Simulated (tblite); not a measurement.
## Run report: CH$_{16}$O$_{4}$Si$_{6}$, geometry relaxation (part 1 of 2)

System: CH$_{16}$O$_{4}$Si$_{6}$.
Method: GFN2-xTB geometry optimisation, gas phase (tblite 0.8.0).

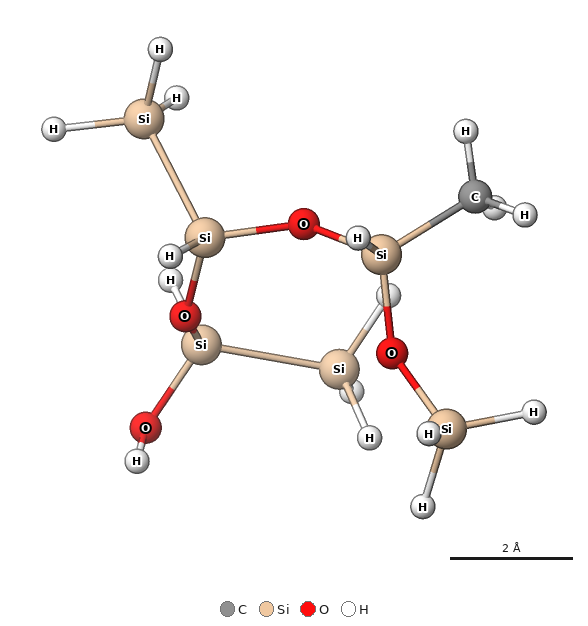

Fig. 1: The structure as given in the input (ball-and-stick view, seen at a tilt).

Input
```
{"job": {"xc": "GFN2-xTB", "basis": "xTB", "kind": "relax"}, "charge": 0, "multiplicity": 1}
C     -1.623200    -2.223200    -1.813200
Si    -1.654200    -1.081300    -0.355100
O     -1.983200     0.476400    -0.752800
Si    -3.228300     1.364000    -1.427100
O     -0.208400    -1.123200     0.477700
Si     0.455900    -0.561100     1.875400
Si     2.044600    -2.079600     2.667200
O      1.135700     0.942600     1.630800
Si     2.316600     1.652000     0.714500
O      2.529900     3.192500     1.302200
Si     1.762500     1.675900    -1.558800
H     -2.605200    -2.229400    -2.317600
H     -0.879400    -1.909300    -2.528700
H     -1.402100    -3.248200    -1.512400
H     -2.703500    -1.547500     0.587600
H     -2.850500     2.789700    -1.459700
H     -4.446800     1.202500    -0.588000
H     -3.501900     0.854100    -2.788900
H     -0.613900    -0.419600     2.899100
H      1.420700    -3.411400     2.910600
H      2.633900    -1.603100     3.956400
H      3.137300    -2.248800     1.675900
H      3.578000     0.909200     0.927600
H      1.739700     3.594600     1.689700
H      2.874000     2.270300    -2.357500
H      1.510200     0.293200    -2.048500
H      0.541900     2.495100    -1.794200
```

The first line tells a small driver script what to run in tblite; the rest is the geometry in Å.

Command:
```bash
OMP_NUM_THREADS=1 python <driver script> task.json out
```

What the program printed
```
step      E/eV     max force
  0   -1014.92595    1.726
  1   -1015.04663    0.740
  2   -1015.14209    0.692
  3   -1015.19677    0.712
  4   -1015.24366    0.512
  5   -1015.26044    0.359
  6   -1015.28195    0.341
  7   -1015.30178    0.527
  8   -1015.32286    0.493
  9   -1015.33443    0.244
 10   -1015.34125    0.184
 11   -1015.34640    0.168
 12   -1015.35124    0.218
 13   -1015.35587    0.169
 14   -1015.36044    0.155
 15   -1015.36461    0.146
 16   -1015.36804    0.146
 17   -1015.37048    0.102
 18   -1015.37217    0.102
 19   -1015.37400    0.109
 20   -1015.37646    0.119
 21   -1015.37931    0.157
 22   -1015.38203    0.140
 23   -1015.38450    0.115
 24   -1015.38704    0.147
 25   -1015.39000    0.131
 26   -1015.39324    0.154
 27   -1015.39629    0.145
 28   -1015.39911    0.163
 29   -1015.40184    0.177
 30   -1015.40442    0.126
 31   -1015.40690    0.118
 32   -1015.40939    0.119
 33   -1015.41191    0.146
 34   -1015.41425    0.133
 35   -1015.41631    0.124
 36   -1015.41848    0.162
 37   -1015.42122    0.154
 38   -1015.42410    0.128
 39   -1015.42638    0.094
 40   -1015.42798    0.088
 41   -1015.42948    0.129
 42   -1015.43174    0.151
 43   -1015.43514    0.159
 44   -1015.43781    0.326
 45   -1015.44174    0.139
 46   -1015.44398    0.104
 47   -1015.44723    0.104
 48   -1015.44942    0.137
 49   -1015.45432    0.230
 50   -1015.45733    0.158
 51   -1015.46049    0.374
 52   -1015.46475    0.171
 53   -1015.47004    0.131
 54   -1015.47362    0.140
 55   -1015.47671    0.116
 56   -1015.47936    0.104
 57   -1015.48301    0.133
 58   -1015.48576    0.191
 59   -1015.47770    0.851
 60   -1015.48929    0.126
 61   -1015.49057    0.121
 62   -1015.49420    0.122
 63   -1015.49527    0.098
 64   -1015.49861    0.053
 65   -1015.49936    0.050
 66   -1015.49994    0.067
 67   -1015.50047    0.078
 68   -1015.50141    0.089
 69   -1015.50252    0.084
 70   -1015.50350    0.065
 71   -1015.50404    0.050
 72   -1015.50433    0.073
 73   -1015.50472    0.057
 74   -1015.50542    0.078
 75   -1015.50664    0.072
 76   -1015.50721    0.042
 77   -1015.50767    0.044
 78   -1015.50810    0.045
 79   -1015.50858    0.039
 80   -1015.50858    0.039
 81   -1015.50878    0.032
 82   -1015.50913    0.044
 83   -1015.50938    0.049
 84   -1015.50979    0.046
 85   -1015.51004    0.030
 86   -1015.51026    0.030
 87   -1015.51051    0.038
 88   -1015.51084    0.050
 89   -1015.51116    0.039
 90   -1015.51144    0.029
 91   -1015.51171    0.037
 92   -1015.51205    0.057
 93   -1015.51245    0.056
 94   -1015.51282    0.048
 95   -1015.51314    0.046
 96   -1015.51349    0.061
 97   -1015.51395    0.085
 98   -1015.51455    0.083
 99   -1015.51521    0.073
100   -1015.51583    0.065
101   -1015.51643    0.062
102   -1015.51704    0.056
103   -1015.51765    0.049
104   -1015.51826    0.069
105   -1015.51901    0.081
106   -1015.52003    0.096
107   -1015.52124    0.087
108   -1015.52243    0.074
109   -1015.52340    0.063
110   -1015.52424    0.067
111   -1015.52522    0.077
112   -1015.52637    0.090
113   -1015.52757    0.091
114   -1015.52874    0.071
115   -1015.52984    0.091
116   -1015.53086    0.090
117   -1015.53190    0.093
118   -1015.53300    0.075
119   -1015.53452    0.087
120   -1015.53527    0.074
121   -1015.53623    0.077
122   -1015.53695    0.080
123   -1015.53796    0.071
124   -1015.53892    0.075
125   -1015.53966    0.045
126   -1015.54012    0.040
127   -1015.54054    0.044
128   -1015.54111    0.060
129   -1015.54174    0.055
130   -1015.54229    0.042
131   -1015.54270    0.041
132   -1015.54309    0.039
133   -1015.54348    0.044
134   -1015.54394    0.057
135   -1015.54450    0.058
136   -1015.54516    0.054
137   -1015.54579    0.052
138   -1015.54633    0.053
139   -1015.54696    0.065
140   -1015.54794    0.085
141   -1015.54937    0.106
142   -1015.55100    0.100
143   -1015.55224    0.060
144   -1015.55315    0.076
145   -1015.55412    0.081
146   -1015.55599    0.096
147   -1015.55841    0.118
148   -1015.56052    0.098
149   -1015.56223    0.069
150   -1015.56346    0.064
151   -1015.56476    0.087
152   -1015.56629    0.144
153   -1015.56791    0.165
154   -1015.57065    0.104
155   -1015.57386    0.080
156   -1015.57529    0.094
157   -1015.57796    0.117
158   -1015.58101    0.120
159   -1015.58533    0.148
160   -1015.58865    0.125
161   -1015.59010    0.220
162   -1015.59287    0.092
163   -1015.59513    0.086
164   -1015.59901    0.101
165   -1015.60137    0.097
166   -1015.60280    0.088
167   -1015.60436    0.097
168   -1015.60578    0.090
169   -1015.60765    0.092
170   -1015.60941    0.081
171   -1015.61103    0.106
172   -1015.61274    0.108
173   -1015.61459    0.121
174   -1015.61650    0.117
175   -1015.61781    0.109
176   -1015.61912    0.103
177   -1015.62036    0.090
178   -1015.62239    0.114
179   -1015.62414    0.092
180   -1015.62593    0.078
181   -1015.62748    0.079
182   -1015.62876    0.096
183   -1015.63037    0.095
184   -1015.63212    0.080
185   -1015.63355    0.061
186   -1015.63461    0.072
187   -1015.63574    0.102
188   -1015.63733    0.120
189   -1015.63914    0.107
190   -1015.64056    0.081
191   -1015.64180    0.076
192   -1015.64291    0.069
193   -1015.64394    0.115
194   -1015.64522    0.102
195   -1015.64654    0.072
196   -1015.64805    0.063
197   -1015.64870    0.056
198   -1015.64967    0.046
199   -1015.65019    0.050
200   -1015.65081    0.051
201   -1015.65150    0.054
202   -1015.65234    0.058
203   -1015.65309    0.053
204   -1015.65369    0.046
205   -1015.65420    0.057
206   -1015.65468    0.055
207   -1015.65512    0.034
208   -1015.65552    0.039
209   -1015.65591    0.039
210   -1015.65634    0.039
211   -1015.65674    0.036
212   -1015.65697    0.024
213   -1015.65713    0.028
214   -1015.65728    0.024
215   -1015.65746    0.026
216   -1015.65765    0.031
217   -1015.65787    0.033
218   -1015.65811    0.032
219   -1015.65834    0.029
220   -1015.65853    0.025
221   -1015.65866    0.022
222   -1015.65878    0.026
223   -1015.65894    0.036
224   -1015.65915    0.038
225   -1015.65937    0.031
226   -1015.65955    0.024
227   -1015.65970    0.023
228   -1015.65983    0.021
229   -1015.65996    0.023
230   -1015.66007    0.023
231   -1015.66016    0.020
232   -1015.66024    0.019
233   -1015.66033    0.020
234   -1015.66042    0.018
235   -1015.66049    0.016
236   -1015.66054    0.015
237   -1015.66058    0.015
238   -1015.66063    0.013
239   -1015.66067    0.013
240   -1015.66072    0.014
241   -1015.66076    0.015
242   -1015.66080    0.014
243   -1015.66084    0.013
244   -1015.66088    0.015
245   -1015.66093    0.017
246   -1015.66099    0.025
247   -1015.66107    0.025
248   -1015.66113    0.017
249   -1015.66119    0.016
250   -1015.66125    0.017
251   -1015.66130    0.018
252   -1015.66133    0.013
253   -1015.66136    0.010
254   -1015.66138    0.011
255   -1015.66140    0.014
256   -1015.66142    0.012
257   -1015.66143    0.008
258   -1015.66145    0.007
259   -1015.66146    0.011
260   -1015.66147    0.016
261   -1015.66149    0.014
262   -1015.66150    0.007
263   -1015.66151    0.010
264   -1015.66152    0.013
265   -1015.66154    0.016
266   -1015.66156    0.016
267   -1015.66158    0.009
268   -1015.66159    0.010
269   -1015.66161    0.010
270   -1015.66162    0.010
271   -1015.66163    0.008
272   -1015.66164    0.007
273   -1015.66164    0.006
274   -1015.66165    0.006
275   -1015.66166    0.007
276   -1015.66167    0.006
277   -1015.66167    0.005
278   -1015.66168    0.007
279   -1015.66169    0.007
280   -1015.66169    0.005
281   -1015.66170    0.006
282   -1015.66170    0.007
283   -1015.66171    0.007
284   -1015.66172    0.008
285   -1015.66173    0.009
286   -1015.66174    0.007
287   -1015.66174    0.007
288   -1015.66175    0.008
289   -1015.66176    0.008
290   -1015.66177    0.009
291   -1015.66179    0.010
292   -1015.66180    0.009
293   -1015.66181    0.008
294   -1015.66182    0.006
295   -1015.66183    0.005
296   -1015.66184    0.007
297   -1015.66185    0.007
298   -1015.66186    0.007
299   -1015.66187    0.006
300   -1015.66188    0.006
301   -1015.66188    0.006
302   -1015.66189    0.007
303   -1015.66190    0.007
304   -1015.66191    0.007
305   -1015.66192    0.008
306   -1015.66193    0.006
307   -1015.66194    0.008
308   -1015.66195    0.009
309   -1015.66196    0.009
310   -1015.66197    0.007
311   -1015.66198    0.008
312   -1015.66199    0.006
313   -1015.66200    0.005
314   -1015.66200    0.005
315   -1015.66201    0.006
316   -1015.66201    0.006
317   -1015.66202    0.005
318   -1015.66203    0.006
319   -1015.66203    0.004
320   -1015.66203    0.004
```

Trajectory as extended XYZ (Å, eV, eV/Å), 12 frames, from step=0 to step=320
```
27
Properties=species:S:1:pos:R:3:forces:R:3 step=0 energy=-1014.92595
C    -1.6232   -2.2232   -1.8132   -0.3510  -0.5130  -0.5810
Si   -1.6542   -1.0813   -0.3551    0.4790   0.7160   1.4960
O    -1.9832    0.4764   -0.7528   -0.7830   0.1430  -0.4100
Si   -3.2283    1.3640   -1.4271    0.3030  -0.3930   0.3490
O    -0.2084   -1.1232    0.4777   -0.8510   0.3380  -0.1840
Si    0.4559   -0.5611    1.8754    0.4060   0.2110   0.0820
Si    2.0446   -2.0796    2.6672   -0.3170   0.3580  -0.3390
O     1.1357    0.9426    1.6308   -0.1810  -0.8310  -0.1000
Si    2.3166    1.6520    0.7145   -0.0800   0.2920  -0.3160
O     2.5299    3.1925    1.3022   -0.7190  -0.7200   0.0240
Si    1.7625    1.6759   -1.5588   -0.0890   0.0140   0.5130
H    -2.6052   -2.2294   -2.3176    0.5260   0.0210   0.2360
H    -0.8794   -1.9093   -2.5287    0.1360  -0.0550  -0.2730
H    -1.4021   -3.2482   -1.5124   -0.0130   0.1940  -0.1000
H    -2.7035   -1.5475    0.5876    0.2560   0.2030  -0.1250
H    -2.8505    2.7897   -1.4597    0.1790  -0.3710   0.0880
H    -4.4468    1.2025   -0.5880    0.3800  -0.0320  -0.1910
H    -3.5019    0.8541   -2.7889    0.1250   0.0500   0.2800
H    -0.6139   -0.4196    2.8991    0.1670   0.3730  -0.4100
H     1.4207   -3.4114    2.9106    0.2850   0.2890  -0.0020
H     2.6339   -1.6031    3.9564   -0.1240  -0.2470  -0.4150
H     3.1373   -2.2488    1.6759   -0.0610  -0.1220   0.3220
H     3.5780    0.9092    0.9276   -0.1790   0.2250   0.2850
H     1.7397    3.5946    1.6897    0.5440  -0.1470  -0.1520
H     2.8740    2.2703   -2.3575   -0.3460  -0.1860   0.1050
H     1.5102    0.2932   -2.0485    0.0630   0.3720  -0.0220
H     0.5419    2.4951   -1.7942    0.2450  -0.1810  -0.1590
27
Properties=species:S:1:pos:R:3:forces:R:3 step=29 energy=-1015.40184
C    -1.5289   -2.2172   -1.7729    0.0370  -0.0220  -0.0370
Si   -1.7048   -1.1343   -0.2334    0.0280  -0.0560  -0.1660
O    -2.0482    0.3821   -0.7012   -0.0320   0.0180   0.0360
Si   -3.1553    1.3445   -1.3904    0.0000   0.0150   0.0000
O    -0.3051   -1.1396    0.5680   -0.0570   0.0140   0.0120
Si    0.4082   -0.5103    1.8922    0.0150   0.0250   0.0250
Si    1.9473   -2.0668    2.5352    0.0360  -0.0510   0.0390
O     1.1485    0.8699    1.4982    0.0040   0.0490   0.0570
Si    2.3223    1.6406    0.6587    0.0030  -0.0220   0.0050
O     2.4368    3.1373    1.2921   -0.0110  -0.0110  -0.0040
Si    1.6897    1.6517   -1.5420    0.0030   0.0010  -0.0360
H    -2.4677   -2.2247   -2.3220    0.0770  -0.0240   0.0290
H    -0.7585   -1.8383   -2.4415   -0.0450   0.0420   0.0290
H    -1.2675   -3.2449   -1.5400   -0.0570   0.0350   0.0610
H    -2.7506   -1.5531    0.6992    0.0040  -0.0220  -0.0240
H    -2.5493    2.6755   -1.3469   -0.0150  -0.0760   0.0040
H    -4.3888    1.2489   -0.6016    0.0360   0.0440  -0.0230
H    -3.4142    0.8699   -2.7544    0.0350   0.0370   0.0480
H    -0.6347   -0.0225    2.7968    0.0040   0.0050   0.0180
H     1.4083   -3.4091    2.7977   -0.0300  -0.0020  -0.0070
H     2.5757   -1.6589    3.8021    0.0360  -0.0260  -0.0330
H     3.0537   -2.2899    1.5866    0.0010   0.0140   0.0320
H     3.5867    1.0068    1.0530   -0.0270   0.0270   0.0120
H     1.7071    3.5399    1.7549    0.0030  -0.0120   0.0140
H     2.7559    2.2253   -2.3825   -0.0540  -0.0050  -0.0280
H     1.4361    0.3066   -2.0726    0.0060  -0.0170  -0.0200
H     0.4771    2.4371   -1.8211    0.0010   0.0220  -0.0440
27
Properties=species:S:1:pos:R:3:forces:R:3 step=58 energy=-1015.48576
C    -1.3168   -2.2135   -1.7232   -0.0060  -0.0180  -0.0020
Si   -1.7434   -1.2007   -0.1880   -0.0440   0.0260  -0.0080
O    -2.2186    0.2922   -0.5942   -0.0300   0.0060  -0.0070
Si   -3.0472    1.4627   -1.3432    0.0630   0.0130   0.0220
O    -0.4411   -1.1088    0.7589   -0.0210  -0.0150  -0.0320
Si    0.3939   -0.4748    1.9998    0.0540  -0.1130   0.0360
Si    1.9009   -2.1236    2.5011    0.0730  -0.0710  -0.0100
O     1.1042    0.8942    1.5259   -0.0030  -0.0150   0.0430
Si    2.1495    1.6842    0.5568    0.0080   0.0180  -0.0580
O     2.0651    3.2415    1.0187    0.0240  -0.0180  -0.1420
Si    1.5373    1.5984   -1.6421   -0.0270   0.0040  -0.0450
H    -2.1938   -2.2996   -2.3576    0.0230  -0.0180  -0.0210
H    -0.5205   -1.7742   -2.3183   -0.0150   0.0430   0.0450
H    -1.0070   -3.2161   -1.4480    0.0040  -0.0210  -0.0190
H    -2.8114   -1.7793    0.6262   -0.0100   0.0050  -0.0060
H    -2.2270    2.6597   -1.1962    0.0190   0.0510   0.0080
H    -4.3395    1.6086   -0.6685    0.0160  -0.0480  -0.0130
H    -3.2161    1.0769   -2.7451   -0.0250  -0.0030   0.0050
H    -0.5294    0.0536    3.0007   -0.0940  -0.0110   0.0480
H     1.2599   -3.4355    2.7163    0.0500   0.0720  -0.0270
H     2.6295   -1.8490    3.7519   -0.0120   0.0010  -0.0280
H     2.9657   -2.3657    1.4998   -0.1090   0.0210   0.0790
H     3.4502    1.1324    0.9632    0.0590  -0.0010   0.0220
H     1.8579    3.4442    1.9249   -0.0090   0.1090   0.1570
H     2.6211    2.1475   -2.4722   -0.0120  -0.0020  -0.0460
H     1.3313    0.2247   -2.1267    0.0040  -0.0040   0.0070
H     0.3257    2.3462   -2.0090    0.0200  -0.0090  -0.0080
27
Properties=species:S:1:pos:R:3:forces:R:3 step=87 energy=-1015.51051
C    -1.2479   -2.2000   -1.7039    0.0050   0.0030   0.0040
Si   -1.7824   -1.2234   -0.1779   -0.0090   0.0030   0.0090
O    -2.2463    0.2725   -0.5824    0.0130  -0.0030  -0.0060
Si   -2.9764    1.5169   -1.3089   -0.0190   0.0000  -0.0200
O    -0.5211   -1.1378    0.8251   -0.0050  -0.0280  -0.0030
Si    0.3652   -0.5151    2.0371   -0.0110   0.0020  -0.0220
Si    1.8891   -2.1586    2.5034   -0.0040   0.0120   0.0360
O     1.0983    0.8334    1.5269    0.0080   0.0140   0.0200
Si    2.0770    1.6875    0.5404    0.0100  -0.0060   0.0010
O     1.9255    3.2562    0.9388   -0.0100   0.0240   0.0000
Si    1.4761    1.5600   -1.6626    0.0190  -0.0160  -0.0230
H    -2.0755   -2.3212   -2.3954   -0.0030   0.0060   0.0030
H    -0.4444   -1.6973   -2.2354    0.0060   0.0040  -0.0130
H    -0.8963   -3.1900   -1.4319    0.0020  -0.0040  -0.0030
H    -2.8844   -1.8138    0.5795    0.0050   0.0010  -0.0100
H    -2.1221    2.6789   -1.0875    0.0080   0.0190   0.0180
H    -4.2881    1.6727   -0.6774   -0.0060  -0.0060   0.0090
H    -3.1265    1.1905   -2.7294    0.0160   0.0120   0.0130
H    -0.5584    0.0161    3.0418   -0.0010  -0.0010   0.0250
H     1.2714   -3.4774    2.7098    0.0070   0.0040   0.0020
H     2.6471   -1.8881    3.7371   -0.0150  -0.0030  -0.0220
H     2.9173   -2.3718    1.4711    0.0190  -0.0070  -0.0130
H     3.4174    1.2297    0.9462    0.0020  -0.0130   0.0090
H     1.9524    3.5539    1.8458   -0.0130  -0.0040  -0.0160
H     2.5522    2.0878   -2.5185    0.0060  -0.0070   0.0020
H     1.2890    0.1711   -2.1109   -0.0060  -0.0080   0.0010
H     0.2721    2.2937   -2.0688   -0.0250   0.0010  -0.0020
```

Cost: the GFN2-xTB geometry optimisation behind this (27 atoms in its input) needed 8.8 s (wall time) on one thread of AMD EPYC 7B13. The host was shared with other jobs.
